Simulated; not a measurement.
# NbW5 (W on 83 % of the Nb sites, one arrangement): spectral function in the small cell's zone, part 2 of 2

Aim: the bands of NbW5 (W on 83 % of the Nb sites, one arrangement) unfolded onto the small cell's zone, to see what the second element does to them. Spin–orbit coupling is left out of the bands unless a step names it.

DFT, PBEsol, plane-wave PAW, default files, scalar-relativistic.

So far: The structure; Relaxing the atoms.

The structure was built from a prototype and need not be the compound's stable phase.

### 3. Effective bands

The supercell folds the bands of 12 small cells together. Projecting each state on the small cell's wave vectors undoes that and gives the initial-state part of what angle-resolved photoemission maps, without matrix elements.

File input.yaml:

```yaml
crystal:
  lattice:
    - [-4.08125, 0.0, 4.08125]
    - [-4.08125, 0.0, -4.08125]
    - [-2.040625, -6.121875, 0.0]
  atoms:
    - { symbol: W, position: [0.2686470539, 0.8389900924, 0.6685682694] }
    - { symbol: W, position: [0.0976525491, 0.6727191296, 0.3359377579] }
    - { symbol: Nb, position: [0.0, 0.5, 0.0] }
    - { symbol: W, position: [0.4023474509, 0.3272808704, 0.6640622421] }
    - { symbol: W, position: [0.2313529461, 0.1610099076, 0.3314317306] }
    - { symbol: W, position: [0.0, 0.0, 0.0] }
    - { symbol: W, position: [0.7686470539, 0.8389900924, 0.6685682694] }
    - { symbol: W, position: [0.5976525491, 0.6727191296, 0.3359377579] }
    - { symbol: Nb, position: [0.5, 0.5, 0.0] }
    - { symbol: W, position: [0.9023474509, 0.3272808704, 0.6640622421] }
    - { symbol: W, position: [0.7313529461, 0.1610099076, 0.3314317306] }
    - { symbol: W, position: [0.5, 0.0, 0.0] }
kpoints:
  mp_grid: { grid: [6, 6, 6] }
scf:
  occupations: { method: fermi_dirac, width: 0.05 }
  n_extra_bands: 14
hamiltonian:
  xc: pbesol
  pseudopotentials: { kind: paw }
output:
  forces: true
  stress: true
  efg: { contact_densities: true }
  dos:
    projected: true
    de: 0.05
    e_range: [-30, 12]
    method: { smearing: { sigma: 0.1, scheme: gaussian } }
  eigenstates:
    kpoints:
      - [0.0, 0.0, 0.0]
      - [0.0, 0.0, -0.15]
      - [0.0, 0.0, -0.3]
      - [0.0, 0.0, -0.45]
      - [0.0, 0.0, 0.4]
      - [0.0, 0.0, 0.25]
      # [... 33 more points ...]
      - [-0.25, -0.25, 0.375]
      - [-0.125, -0.125, 0.4375]
    e_range: [-9.0, 4.0]
    unfold: { supercell_matrix: [[2, 0, -2], [0, -2, 0], [-1, 1, -2]] }
```

On the command line:

```console
$ dft run input.yaml --threads 4 --pin off --max-ram 12288MiB --backend cpu --events-out ev --progress --plain --runs-dir out
```

Numbers of over 12 decimals in the logs are rounded to 6 here.

The program printed:

```text
[...]
Nb, W: output.efg is read without spin–orbit coupling, which moves field gradients at and beside such atoms by some per cent and up to a factor of two; PAW files take it under magnetization.noncollinear and magnetization.spin_orbit
[...]
Crystal: 12 atoms, lattice volume = 203.939 Å³
Basis set: ecut = 420 eV, 3967 PW (Γ), exchange–correlation on 80×80×90 points (8 copies of the dense FFT grid, shifted against one another)
Bands: 97, of which v1, the nominal top of the filled ones, is band 83 counted from 1 (82 counted from 0)
Symmetry: 4 space group operations
[...]
k-points: 112 of 216
[...]
SCF iter   1: F=—  HF=-111551.074289 eV  |F-HF|=—  |Δ(HF+E_count)|=         —  Δρ=6.56e-3  dr2=9.03e-2  ethr=1.77e-3  ⟨swp⟩=5.4  Hψ=40569  notcnv=0  defer=20
[...]
SCF iter   6: F=-111551.055518 eV  HF=-111551.055518 eV  |F-HF|=1.60e-8  |Δ(HF+E_count)|=   2.06e-7  Δρ=3.45e-6  dr2=2.95e-8  ethr=6.02e-11  ⟨swp⟩=10.2  Hψ=42349  notcnv=0
SCF 1 converged in 6 iterations: F = -111551.055518 eV  dr2 = 2.95e-8
[...]
NSCF: frozen V_eff on 41 k-points
SCF converged after 6 iterations
Free energy (F): -111551.055518 eV
[...]
Internal energy: -111550.973532 eV  (E = F + TS)
E sigma→0 (E₀):  -111551.014525 eV
Entropy (-TS):   -0.081986 eV (-6.832 meV/atom)
Fermi energy:    20.243500 eV
[...]
--- Forces (eV/Å), atoms counted from 1 ---
  atom   1  W      0.00400059    -0.00785269    -0.00433195
  atom   2  W     -0.00142102    -0.00064530     0.02271993
  atom   3  Nb    -0.00000000     0.00000000    -0.00000000
  atom   4  W      0.00142102     0.00064530    -0.02271993
  atom   5  W     -0.00400059     0.00785269     0.00433195
  atom   6  W      0.00000000     0.00000000     0.00000000
  atom   7  W      0.00400059    -0.00785269    -0.00433195
  atom   8  W     -0.00142102    -0.00064530     0.02271993
  atom   9  Nb    -0.00000000    -0.00000000     0.00000000
  atom  10  W      0.00142102     0.00064530    -0.02271993
  atom  11  W     -0.00400059     0.00785269     0.00433195
  atom  12  W      0.00000000     0.00000000     0.00000000
  max |Σ_I F_I| component: 5.20e-18 eV/Å
--- Stress (GPa, compression-positive) ---
      -10.564353      -1.823216       5.148744
       -1.823216       1.869842      -1.329318
        5.148744      -1.329318     -17.142648
  P = ⅓ Tr σ = -8.6124 GPa (-86.124 kbar)
--- PAW observables at the nuclei: V_zz in 10²¹ V/m², potentials from the cell's mean, atoms counted from 1 ---
  atom   1  W  V_zz =   +10.008351   η = 0.3685   by run symmetry: allowed
            electrostatic potential = -14818.403643 V   contact ρ = 8810985.001923 e/Å³
  atom   2  W  V_zz =    +8.273506   η = 0.7526   by run symmetry: allowed
            electrostatic potential = -14818.385198 V   contact ρ = 8810983.149108 e/Å³
  atom   3  Nb V_zz =    +5.185507   η = 0.5893   by run symmetry: allowed
            electrostatic potential = -6150.736018 V   contact ρ = 540050.640292 e/Å³
  atom   4  W  V_zz =    +8.273506   η = 0.7526   by run symmetry: allowed
            electrostatic potential = -14818.385198 V   contact ρ = 8810983.149108 e/Å³
  atom   5  W  V_zz =   +10.008351   η = 0.3685   by run symmetry: allowed
            electrostatic potential = -14818.403643 V   contact ρ = 8810985.001923 e/Å³
  atom   6  W  V_zz =   +12.125560   η = 0.4076   by run symmetry: allowed
            electrostatic potential = -14818.528506 V   contact ρ = 8810997.405574 e/Å³
  atom   7  W  V_zz =   +10.008351   η = 0.3685   by run symmetry: allowed
            electrostatic potential = -14818.403643 V   contact ρ = 8810985.001923 e/Å³
  atom   8  W  V_zz =    +8.273506   η = 0.7526   by run symmetry: allowed
            electrostatic potential = -14818.385198 V   contact ρ = 8810983.149108 e/Å³
  atom   9  Nb V_zz =    +5.185507   η = 0.5893   by run symmetry: allowed
            electrostatic potential = -6150.736018 V   contact ρ = 540050.640292 e/Å³
  atom  10  W  V_zz =    +8.273506   η = 0.7526   by run symmetry: allowed
            electrostatic potential = -14818.385198 V   contact ρ = 8810983.149108 e/Å³
  atom  11  W  V_zz =   +10.008351   η = 0.3685   by run symmetry: allowed
            electrostatic potential = -14818.403643 V   contact ρ = 8810985.001923 e/Å³
  atom  12  W  V_zz =   +12.125560   η = 0.4076   by run symmetry: allowed
            electrostatic potential = -14818.528506 V   contact ρ = 8810997.405574 e/Å³
--- Band table (eV; the first three rows and the last of 112) ---
  k-point 0: bands = [... 79 lower, 20.0712, 20.0915, 20.4006, 20.4504, 20.6574, 20.7202, 20.8527, 20.9453, ... 10 higher]
  k-point 1: bands = [... 79 lower, 19.8781, 19.9693, 20.2168, 20.5537, 20.6725, 20.7767, 20.9433, 20.9742, ... 10 higher]
  k-point 2: bands = [... 79 lower, 19.8453, 20.0083, 20.2667, 20.5852, 20.6051, 20.7376, 20.8694, 21.0218, ... 10 higher]
  k-point 111: bands = [... 79 lower, 19.0807, 19.6881, 19.6881, 20.1940, 20.1940, 20.9385, 20.9385, 20.9756, ... 10 higher]
```

It took 44 s on 4 threads of Arm Neoverse V2, shared host; peak memory 1.7 GiB; 2.9 min of CPU time.

Numbers from this step:

| Item | Value |
| --- | --- |
| pressure | -8.612 GPa |
| zero of energy | Fermi level |
| share of occupied states in no projected shell | 0.0197 of the occupied states in the window |
| DOS at the Fermi level | 9.897 states/eV/cell |

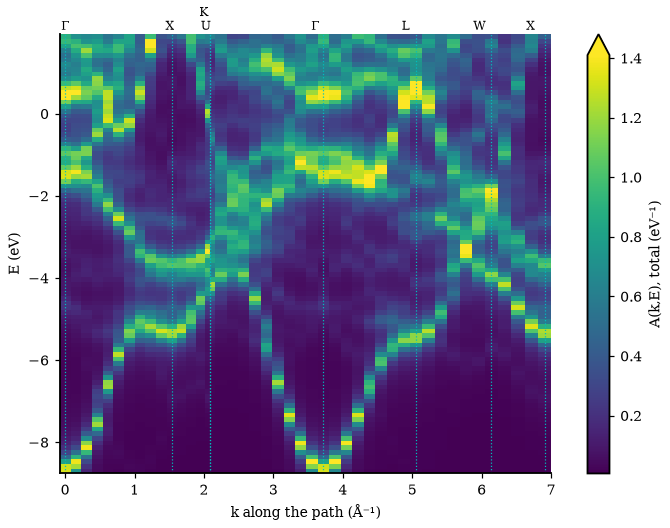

A(k,E), total over k along the path and E. Zero: Fermi level.

Peaks of A(k,E) at the labelled points: for each region the eleven nearest the zero at most, each over 6 % of that point's highest, and the highest may be left out; weight and spread sum the levels within three half widths or 0.3 eV, so near peaks share levels. Peaks of the spectral function, the first 40 of 46 rows:

| point | weight on | E (eV) | A (1/eV) | weight near the peak | rms spread of levels (eV) |
| --- | --- | --- | --- | --- | --- |
| Γ | total | -8.64 | 1.418 | 0.889 | 0 |
| Γ | total | -4.66 | 0.232 | 0.178 | 0.261 |
| Γ | total | -3.38 | 0.118 | 0.05 | 0.118 |
| Γ | total | -1.48 | 1.362 | 1.487 | 0.287 |
| Γ | total | -0.94 | 1.064 | 1.093 | 0.249 |
| Γ | total | 0.46 | 1.502 | 1.173 | 0.142 |
| Γ | total | 1.18 | 0.668 | 1.019 | 0.472 |
| Γ | total | 1.76 | 0.945 | 0.896 | 0.297 |
| X | total | -5.34 | 1.282 | 0.845 | 0.06 |
| X | total | -4.74 | 0.447 | 0.558 | 0.249 |
| X | total | -3.66 | 1.062 | 0.787 | 0.163 |
| X | total | -2.62 | 0.391 | 0.258 | 0.215 |
| X | total | -1.2 | 0.165 | 0.113 | 0.202 |
| X | total | 0.76 | 0.089 | 0.048 | 0.127 |
| U | total | -6.92 | 0.086 | 0.049 | 0.166 |
| U | total | -4.3 | 0.807 | 0.901 | 0.284 |
| U | total | -3.84 | 1.02 | 1.641 | 0.407 |
| U | total | -3.32 | 1.431 | 1.302 | 0.255 |
| U | total | -1.88 | 0.269 | 0.206 | 0.228 |
| U | total | -1.24 | 0.345 | 0.256 | 0.218 |
| U | total | 0.02 | 1.312 | 0.827 | 0.118 |
| U | total | 0.86 | 0.429 | 0.278 | 0.175 |
| U | total | 1.84 | 0.648 | 0.431 | 0.081 |
| K | total | -4.18 | 1.253 | 0.744 | 0.066 |
| K | total | -3.56 | 0.833 | 0.899 | 0.274 |
| K | total | -3.02 | 0.907 | 1.012 | 0.355 |
| K | total | -2.5 | 0.453 | 0.687 | 0.309 |
| K | total | -1.52 | 0.476 | 0.372 | 0.249 |
| K | total | -0.62 | 0.677 | 0.543 | 0.254 |
| K | total | 0.74 | 0.347 | 0.217 | 0.103 |
| K | total | 1.92 | 0.653 | 0.629 | 0.262 |
| L | total | -5.46 | 1.255 | 0.864 | 0.112 |
| L | total | -4.1 | 0.213 | 0.102 | 0.128 |
| L | total | -2.94 | 0.395 | 0.473 | 0.267 |
| L | total | -2.5 | 0.534 | 0.451 | 0.229 |
| L | total | -1.56 | 0.642 | 0.461 | 0.143 |
| L | total | 0.62 | 1.862 | 1.63 | 0.234 |
| L | total | 1.52 | 1.011 | 0.744 | 0.194 |
| W | total | -5.7 | 0.114 | 0.061 | 0.197 |
| W | total | -3.94 | 1.175 | 0.802 | 0.146 |

The DOS has structure finer than the step of the table below, so its rows give means over 2 eV, whole bins alone (the curve runs from -30.0 to 1.62 eV). Peaks (eV: height): total -3.7: 13.0, -2.8: 14.6, -1.6: 16.8; W 5d -2.8: 12.1, -1.6: 12.6; Nb 4d -1.4: 2.61; W 6s -7.7: 1.08, -7.1: 1.40, -5.8: 1.99, -5.2: 2.79; W 6p* -1.4: 0.618, -0.3: 0.639, 1.0: 0.414.

* holds the states left over by the projection beside any projected weight of its own, shared among the starred shells. Table of DOS by E, zero at the Fermi level; means over each step; values in states/eV/cell:

| E (eV) | total | W 5d | Nb 4d | W 6s | W 6p* | Nb 5s | Nb 5p* |
| --- | --- | --- | --- | --- | --- | --- | --- |
| -10 | 0 | 0 | 0 | 0 | 0 | 0 | 0 |
| -8 | 0.628 | 0.0185 | 0.00442 | 0.528 | 0.00957 | 0.0651 | 0.00299 |
| -6 | 3.32 | 1.23 | 0.202 | 1.65 | 0.0611 | 0.162 | 0.0135 |
| -4 | 11.0 | 8.15 | 1.19 | 1.14 | 0.155 | 0.330 | 0.0368 |
| -2 | 14.4 | 11.2 | 1.98 | 0.592 | 0.415 | 0.151 | 0.0917 |
| 0 | 10.8 | 7.91 | 1.66 | 0.518 | 0.474 | 0.124 | 0.104 |

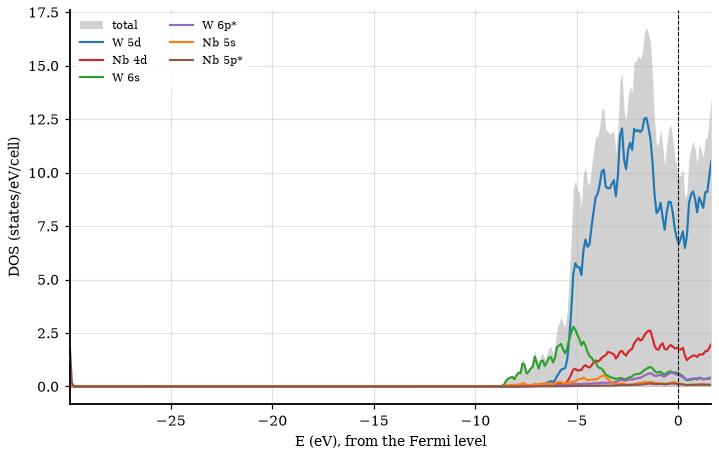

DOS against E.

Sums over each group's atoms; a table of it gives point samples, which can step over narrow peaks. The DOS of the group by E, zero at the Fermi level; 7 of 8 lines; values in states/eV:

| E (eV) | W2: W 5d | W1: W 5d | W6: W 5d | Nb3: Nb 4d | W2: W 6s | W1: W 6s | W6: W 6s |
| --- | --- | --- | --- | --- | --- | --- | --- |
| -10.0 | 0 | 0 | 0 | 0 | 0 | 0 | 0 |
| -7.5 | 0.0107 | 0.00943 | 0.00697 | 0.00655 | 0.316 | 0.340 | 0.140 |
| -5.0 | 2.18 | 2.34 | 1.03 | 0.775 | 0.996 | 0.978 | 0.498 |
| -2.5 | 4.40 | 4.23 | 2.06 | 1.55 | 0.166 | 0.137 | 0.0796 |
| 0.0 | 2.65 | 2.69 | 1.59 | 1.76 | 0.230 | 0.246 | 0.122 |

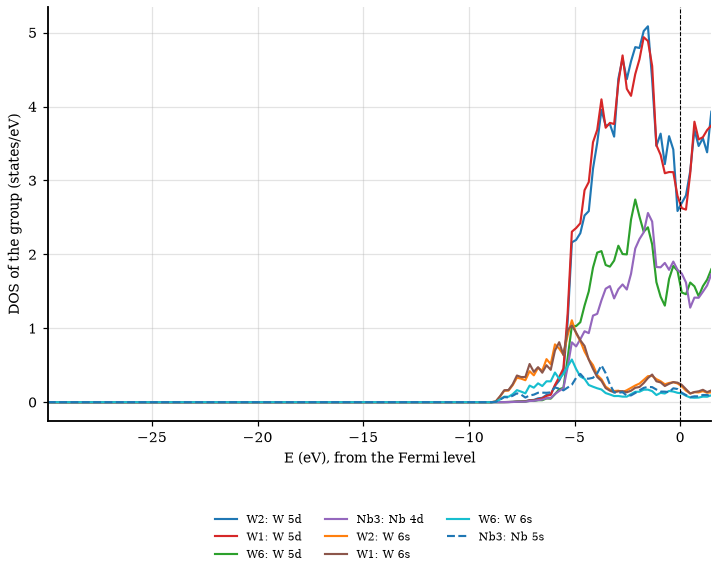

DOS of the group against E.

This run's widths, added to any smearing of the DOS itself: Gaussian 0.1 eV, Lorentzian 0.05 eV plus 0.05 an eV of depth. The intensity by binding energy, zero at the Fermi level; values in % of the maximum within 13 eV:

| binding energy (eV) | 21.2 eV | 100 eV | 1486.7 eV | 9251.7 eV |
| --- | --- | --- | --- | --- |
| 0.0 | 32.1 | 30.9 | 31.6 | 31.8 |
| 2.5 | 85.2 | 88.1 | 86.5 | 86.0 |
| 5.0 | 39.0 | 42.5 | 42.9 | 54.9 |
| 7.5 | 1.13 | 1.93 | 2.37 | 7.14 |
| 10.0 | 0.277 | 0.314 | 0.326 | 0.501 |
| 12.5 | - | 0.151 | 0.154 | 0.206 |
| 15.0 | - | 0.0907 | 0.0920 | 0.118 |
| 17.5 | - | 0.0607 | 0.0614 | 0.0768 |
| 20.0 | - | 0.0436 | 0.0441 | 0.0544 |
| 22.5 | - | 0.0329 | 0.0334 | 0.0408 |
| 25.0 | - | 0.0259 | 0.0266 | 0.0322 |
| 27.5 | - | 0.0219 | 0.0240 | 0.0286 |

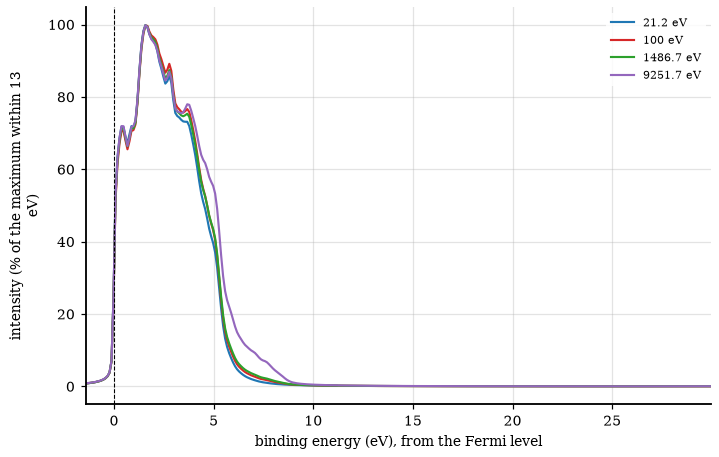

Intensity against binding energy.

Maxima picked by a test of local sharpness, so broad peaks and shoulders can be missing; peaks within 0.45 eV of a curve's cut are left out. Valence peaks, by row:

| photon energy (eV) | binding energy (eV) | height (% of the maximum within 13 eV) | main shell | its share (%) |
| --- | --- | --- | --- | --- |
| 21.2 | 2.8 | 85.91 | W 5d | 87.55 |
| 21.2 | 1.6 | 100 | W 5d | 83.59 |
| 21.2 | 0.9 | 72.08 | W 5d | 81.93 |
| 21.2 | 0.4 | 72.17 | W 5d | 81.76 |
| 100 | 3.7 | 76.7 | W 5d | 97.15 |
| 100 | 2.8 | 89.28 | W 5d | 98.17 |
| 100 | 1.6 | 100 | W 5d | 97.4 |
| 100 | 0.45 | 71.01 | W 5d | 96.98 |
| 1487 | 3.7 | 75.38 | W 5d | 91.98 |
| 1487 | 2.8 | 87.53 | W 5d | 93.16 |
| 1487 | 1.6 | 100 | W 5d | 90.63 |
| 1487 | 0.4 | 71.65 | W 5d | 89.28 |
| 9252 | 3.7 | 78.18 | W 5d | 89.06 |
| 9252 | 2.8 | 87.08 | W 5d | 94.03 |
| 9252 | 1.6 | 100 | W 5d | 91 |
| 9252 | 0.4 | 72.33 | W 5d | 88.8 |

Shapes are the site's partial DOS without matrix elements, which overweights lines from ligand s bands. Intensity against emission energy less the core level's binding energy, zero at the Fermi level; read off at these points; values in % of the unpolarised maximum:

| emission energy less the core level's binding energy (eV) | W L-beta5 | Nb L-beta2 |
| --- | --- | --- |
| -28.0 | 1.27 | 0.256 |
| -26.0 | 1.49 | 0.301 |
| -24.0 | 1.79 | 0.360 |
| -22.0 | 2.17 | 0.438 |
| -20.0 | 2.70 | 0.545 |
| -18.0 | 3.45 | 0.698 |
| -16.0 | 4.55 | 0.927 |
| -14.0 | 6.28 | 1.29 |
| -12.0 | 9.21 | 1.94 |
| -10.0 | 14.7 | 3.26 |
| -8.0 | 26.4 | 6.94 |
| -6.0 | 51.7 | 22.8 |
| -4.0 | 87.0 | 65.5 |
| -2.4 | 100.0 | 93.9 |
| -2.0 | 98.9 | 98.6 |
| -1.7 | 96.9 | 100.0 |
| 0.0 | 69.6 | 58.0 |

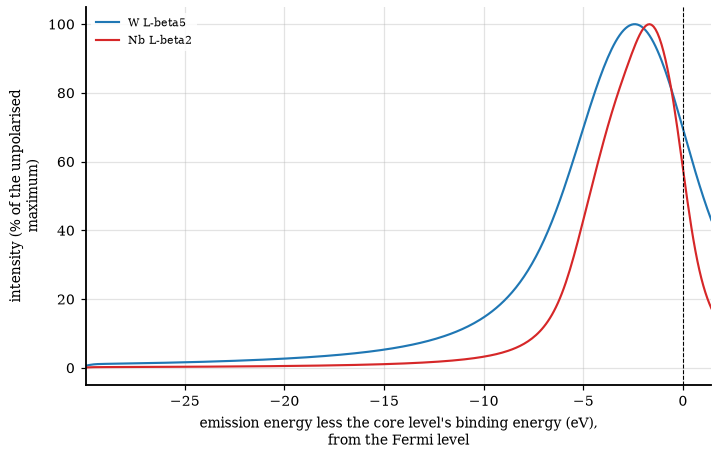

Intensity, plotted against emission energy less the core level's binding energy.

Recipe: projected DOS times atomic cross section and asymmetry factor (linear light, 30° from the polarisation), occupied states only, Fermi edge at 77 K, a Lorentzian width of 0.05 eV growing by 0.05 eV per eV of binding energy, and a resolution of 0.1 eV. Curves are cut 10 eV under the photon energy, above any shell that the free atom's threshold puts out of reach, or at the lower edge of the window: 11.2 eV at 21.2 eV, 30 eV at 100 eV, 30 eV at 1486.7 eV and 30 eV at 9251.7 eV. A star in tables and legends marks shells that hold the states left over by the projection (2.0 % of the filled ones), a stand-in for orbitals that the files don't project on. Matrix elements of the solid and inelastic losses aren't modelled, nor non-dipole terms, which matter above 3 keV.

Share of each shell in the spectrum's area (%), by photon energy:

| shell | 21.2 eV | 100 eV | 1486.7 eV | 9251.7 eV |
| --- | --- | --- | --- | --- |
| W 6s | 0.1 | 1.8 | 3.1 | 14.0 |
| W 5d | 85.1 | 96.2 | 89.5 | 82.7 |
| Nb 4d | 14.5 | 1.3 | 6.7 | 1.0 |

States with weight above 0.08 nearest the zero at Γ of the zone, within the window kept, -8.6 to 1.9 eV (levels that the program groups as degenerate share a row):

| E (eV) | weight, total |
| --- | --- |
| -1.60 | 0.24 |
| -1.45 | 0.45 |
| -1.31 | 0.12 |
| -0.92 | 0.48 |
| 0.21 | 0.11 |
| 0.41 | 0.53 |
| 0.48 | 0.11 |
| 0.61 | 0.26 |
| 0.70 | 0.14 |
| 1.19 | 0.24 |

States with weight above 0.08 nearest the zero at X of the zone, within the window kept, -8.6 to 1.9 eV (levels that the program groups as degenerate share a row):

| E (eV) | weight, total |
| --- | --- |
| -5.39 | 0.45 |
| -5.27 | 0.40 |
| -4.72 | 0.16 |
| -4.03 | 0.19 |
| -3.65 | 0.60 |
| -2.63 | 0.20 |

States with weight above 0.08 nearest the zero at U of the zone, within the window kept, -8.6 to 1.9 eV (levels that the program groups as degenerate share a row):

| E (eV) | weight, total |
| --- | --- |
| -4.33 | 0.39 |
| -3.85 | 0.47 |
| -3.33 | 0.78 |
| -1.22 | 0.12 |
| 0.02 | 0.79 |
| 0.93 | 0.12 |
| 1.78 | 0.17 |
| 1.84 | 0.12 |

States with weight above 0.08 nearest the zero at K of the zone, within the window kept, -8.6 to 1.9 eV (levels that the program groups as degenerate share a row):

| E (eV) | weight, total |
| --- | --- |
| -4.19 | 0.72 |
| -3.56 | 0.34 |
| -3.00 | 0.44 |
| -2.50 | 0.14 |
| -2.23 | 0.11 |
| -1.54 | 0.12 |
| -1.45 | 0.09 |
| -0.61 | 0.35 |
| 0.71 | 0.15 |

The largest force component on a free atom is 0.023 eV/Å, so the atoms are at rest for these settings too. At the Fermi level the DOS is 9.90 states/eV a cell, and on the broadened curves W 5d holds 68 % of the total there.

### 4. What came out

| Item | Value |
| --- | --- |
| least gap of the main run, on its meshes and path | under 0.05 eV or none |
| weight of the stored levels near the edges (6 eV each way at most) held by levels of under half a state | 79 %, in 20.0 levels a point |
| strongest listed peak within 13 eV of the zero, at 1486.7 eV | 1.6 eV binding, mostly W 5d |
| strongest listed peak within 13 eV of the zero, at 21.2 eV | 1.6 eV binding, mostly W 5d |
| W 5d centre of the filled part | -2.57 eV (4.9 states an atom) |

In NbW5 (W on 83 % of the Nb sites, one arrangement), 0 % of the unfolded weight of the stored levels near the edges (6 eV each way at most) lies in levels of weight 0.8 or more, which follow one band of the small cell, and 79 % in levels under 0.5; close or degenerate levels can share a band's weight without a visible splitting, and the cell has no clear gap on its mesh. At 21.2 eV the valence spectrum has its highest listed peaks within 10.8 eV at 0.4 eV (W 5d), 0.9 eV (W 5d), 1.6 eV (W 5d) and 2.8 eV (W 5d). At 1486.7 eV the valence spectrum has its highest listed peaks within 13 eV at 0.4 eV (W 5d), 1.6 eV (W 5d), 2.8 eV (W 5d) and 3.7 eV (W 5d). The shell named is the one with most of the intensity, cross sections included, not always the one with most states there. In the main run, from 1486.7 eV towards hard X-rays the W 6s share grows by 11 points, as its cross section falls more slowly with photon energy than those of the shells it gains on. Spin–orbit coupling is left out, which matters for the heavy atoms here. Point labels of the unfolded spectra are those of the small cell's ideal zone; band tables of other cells use their own zones, and a strained cell shifts the points a little. One cell of 12 atoms and one direction of each star were sampled; over many such cells the split levels would merge into broadened bands.

[Logs are printed without paths, hosts, clocks, repeated set-up lines and the standing remarks that a program may print on its own settings, such as how far it seeks lower states.]

[Hosts, paths, dates, database ids (printed as entryN), source tags and the programs' standing remarks are cut or masked in the printed files.]

[Maps of the electrostatic potential energy from the program leave out the sawtooth potential of an applied field or a dipole correction, so their vacuum need not be flat; work functions include it.]
